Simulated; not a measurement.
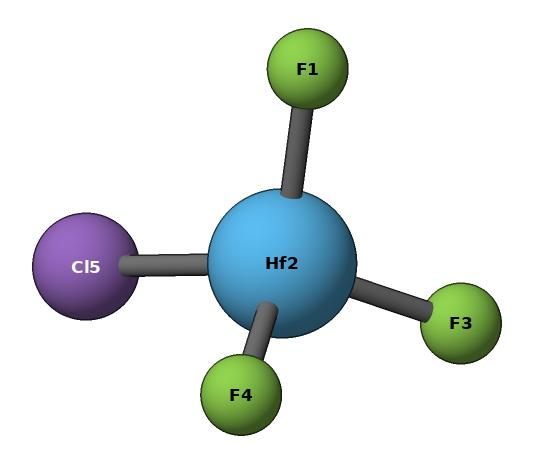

The questions are on Mulliken charges. The species is neutral and a spin singlet. The geometry was computed by an optimisation with PBE0-D4/def2-TZVP. Level of theory: RKS ωB97M-V/def2-TZVPP, core potentials on Hf.

List the Mulliken charges.

```tsv
atom	value (e)
F1	−0.32
Hf2	1.21
F3	−0.32
F4	−0.32
Cl5	−0.23
```

Mulliken values depend strongly on the basis set and can even reverse the polarity of a bond.

Cost: a run of the wB97M-V/def2-TZVPP single point behind this (5 atoms in its input) took 6.5 s of wall time on 4 threads of Arm Neoverse V2. The host was shared, and the program was a development build.
